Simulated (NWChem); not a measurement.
# Single-point calculation of GaH2OF

The run: single-point calculation of GaH2OF. Method and program: revPBE/3-21G, RKS, dispersion D3(BJ) (NWChem 7.3.0).

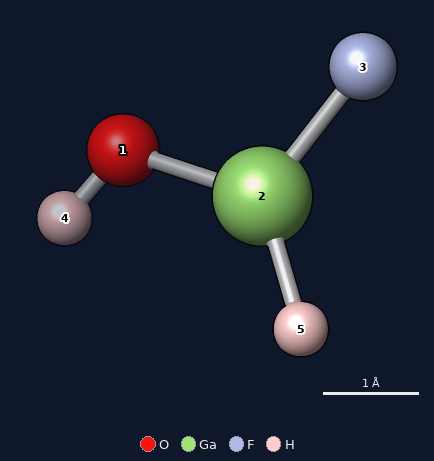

Fig. 1: The structure as given in the input (ball-and-stick view, seen at a tilt; atoms are numbered from 1 in the order of the input). Sticks mark near contacts.

Input:
```
start fgah2o
title "FGaH2O energy"
memory total 2200 mb
charge 0

geometry units angstrom noautosym nocenter noautoz
   O     -1.140400    -0.573960    -0.275540
   Ga     0.373700     0.295240     0.023860
   F      0.428300     1.792540    -0.872940
   H     -1.220600    -1.405960     0.195460
   H      1.559000    -0.107860     0.929160
end

basis spherical bse
   * library 3-21G
end

dft
   xc revpbe cpbe96
   disp vdw 4
   grid fine
   convergence energy 1e-08
   maxiter 100
   mulliken
   print low
end

task dft energy
```

Run on 1 thread of AMD EPYC (Zen 5), 16 GiB of memory available, shared host.

Launched with:
```bash
nwchem fgah2o.nw > fgah2o.out
```

Log:
```
Northwest Computational Chemistry Package (NWChem) 7.3.0
             --------------------------------------------------------

           Job information
           ---------------

    nwchem branch   = 7.3.0
    use scalapack   = T
    input           = fgah2o.nw
    prefix          = fgah2o.
    data base       = ./fgah2o.db
    status          = startup
    nproc           =        1

           Memory information
           ------------------

    heap     =     72089598 doubles =      550.0 Mbytes
    stack    =     72089595 doubles =      550.0 Mbytes
    global   =    144179200 doubles =     1100.0 Mbytes (distinct from heap & stack)
    total    =    288358393 doubles =     2200.0 Mbytes
    verify   = yes
    hardfail = no

           Directory information
           ---------------------

  0 permanent = .
  0 scratch   = .

                                NWChem Input Module
                                -------------------

                                   FGaH2O energy
                                   -------------

 Scaling coordinates for geometry "geometry" by  1.889725989
 (inverse scale =  0.529177249)

                             Geometry "geometry" -> ""
                             -------------------------

 Output coordinates in angstroms (scale by  1.889725989 to convert to a.u.)

  No.       Tag          Charge          X              Y              Z
 ---- ---------------- ---------- -------------- -------------- --------------
    1 O                    8.0000    -1.14040000    -0.57396000    -0.27554000
    2 Ga                  31.0000     0.37370000     0.29524000     0.02386000
    3 F                    9.0000     0.42830000     1.79254000    -0.87294000
    4 H                    1.0000    -1.22060000    -1.40596000     0.19546000
    5 H                    1.0000     1.55900000    -0.10786000     0.92916000

      Atomic Mass
      -----------

      O                 15.994910
      Ga                68.925700
      F                 18.998400
      H                  1.007825

 Effective nuclear repulsion energy (a.u.)     198.3391186148

            Nuclear Dipole moment (a.u.)
            ----------------------------
        X                 Y               Z
 ---------------- ---------------- ----------------
    12.5753705636    36.2445665158   -15.4891390654

            XYZ format geometry
            -------------------
     5
 geometry
 O                    -1.14040000    -0.57396000    -0.27554000
 Ga                    0.37370000     0.29524000     0.02386000
 F                     0.42830000     1.79254000    -0.87294000
 H                    -1.22060000    -1.40596000     0.19546000
 H                     1.55900000    -0.10786000     0.92916000

 ==============================================================================
                                internuclear distances
 ------------------------------------------------------------------------------
       center one      |      center two      | atomic units |  angstroms
 ------------------------------------------------------------------------------
    2 Ga               |   1 O                |     3.34735  |     1.77134
    3 F                |   2 Ga               |     3.29980  |     1.74618
    4 H                |   1 O                |     1.81305  |     0.95943
    5 H                |   2 Ga               |     2.91961  |     1.54499
 ------------------------------------------------------------------------------
                         number of included internuclear distances:          4
 ==============================================================================

 ==============================================================================
                                 internuclear angles
 ------------------------------------------------------------------------------
        center 1       |       center 2       |       center 3       |  degrees
 ------------------------------------------------------------------------------
    2 Ga               |   1 O                |   4 H                |   114.46
    1 O                |   2 Ga               |   3 F                |   111.14
    1 O                |   2 Ga               |   5 H                |   128.81
    3 F                |   2 Ga               |   5 H                |   120.04
 ------------------------------------------------------------------------------
                            number of included internuclear angles:          4
 ==============================================================================

 Summary of "ao basis" -> "" (spherical)
 ------------------------------------------------------------------------------
       Tag                 Description            Shells   Functions and Types
 ---------------- ------------------------------  ------  ---------------------
 *                           3-21G                    on all atoms

  pbe96 is a nonlocal functional; adding pw91lda local functional.

                                 NWChem DFT Module
                                 -----------------

                                   FGaH2O energy

                      Basis "ao basis" -> "ao basis" (spherical)
                      -----
  [basis functions not shown]

 Summary of "ao basis" -> "ao basis" (spherical)
 ------------------------------------------------------------------------------
       Tag                 Description            Shells   Functions and Types
 ---------------- ------------------------------  ------  ---------------------
 O                           3-21G                   5        9   3s2p
 Ga                          3-21G                  10       22   5s4p1d
 F                           3-21G                   5        9   3s2p
 H                           3-21G                   2        2   2s

  Caching 1-el integrals
   Time after variat. SCF:      0.1

     ---------------------------------------------
      Total Density - Mulliken Population Analysis
     ---------------------------------------------

    Atom       Charge   Shell Charges
 -----------   ------   -------------------------------------------------------
    1 O    8     9.13   1.99  0.44  2.33  1.44  2.94
    2 Ga  31    29.60   2.00  2.00  6.00  1.99  5.95  0.66  0.58  0.32  0.14  9.95
    3 F    9     9.72   1.98  0.46  2.66  1.51  3.11
    4 H    1     0.48   0.32  0.16
    5 H    1     1.07   0.36  0.71
   Time prior to 1st pass:      0.1

           Memory utilization after 1st SCF pass:
           Heap Space remaining (MW):       36.80            36799686
          Stack Space remaining (MW):       72.09            72089196

   convergence    iter        energy       DeltaE   RMS-Dens  Diis-err    time
 ---------------- ----- ----------------- --------- --------- ---------  ------
 d= 0,ls=0.0,diis     1  -2090.4112749482 -2.29D+03  6.75D-02  1.19D+00     0.4
 d= 0,ls=0.0,diis     2  -2089.4754107798  9.36D-01  4.95D-02  1.01D+01     0.6
 d= 0,ls=0.0,diis     3  -2090.5701471847 -1.09D+00  1.99D-03  4.42D-03     0.8
 d= 0,ls=0.0,diis     4  -2090.5703126611 -1.65D-04  1.16D-03  4.57D-03     1.0
 d= 0,ls=0.0,diis     5  -2090.5705399732 -2.27D-04  6.08D-04  1.59D-03     1.3
  Resetting Diis
 d= 0,ls=0.0,diis     6  -2090.5707209617 -1.81D-04  6.59D-05  8.84D-06     1.5
 d= 0,ls=0.0,diis     7  -2090.5707222079 -1.25D-06  1.74D-05  1.08D-07     1.7
 d= 0,ls=0.0,diis     8  -2090.5707221985  9.43D-09  8.99D-06  2.64D-07     2.0

         Total DFT energy =    -2090.570722198489
      One electron energy =    -3313.255078765694
           Coulomb energy =     1118.979759566297
    Exchange-Corr. energy =      -94.630059279952
 Nuclear repulsion energy =      198.339118614771

    Dispersion correction =       -0.004462333912

 Numeric. integr. density =       49.999999489580

     Total iterative time =      1.9s

     ---------------------------------------------
      Total Density - Mulliken Population Analysis
     ---------------------------------------------

    Atom       Charge   Shell Charges
 -----------   ------   -------------------------------------------------------
    1 O    8     8.63   1.98  0.42  2.11  1.49  2.62
    2 Ga  31    30.29   2.00  2.00  6.00  1.99  5.95  0.84  1.11  0.20  0.30  9.90
    3 F    9     9.34   1.98  0.45  2.47  1.53  2.91
    4 H    1     0.63   0.45  0.18
    5 H    1     1.11   0.41  0.70

     -------------------------------------------
      Total Density - Lowdin Population Analysis
     -------------------------------------------

    Atom       Charge   Shell Charges
 -----------   ------   -------------------------------------------------------
    1 O    8     8.42   1.98  0.58  2.08  1.08  2.70
    2 Ga  31    30.49   2.00  2.00  5.99  1.98  5.87  0.69  1.20  0.35  0.50  9.91
    3 F    9     9.26   1.98  0.61  2.46  1.25  2.96
    4 H    1     0.75   0.45  0.31
    5 H    1     1.08   0.43  0.66

 Task  times  cpu:        2.0s     wall:        2.0s
 Total times  cpu:        2.0s     wall:        2.0s
```

Summary:

| quantity | value |
| --- | --- |
| outcome | converged |
| total energy | −2090.570722 hartree |
| dispersion energy | −0.004462 hartree |
| wall time | 2.5 s |
| peak memory | 0.12 GiB |
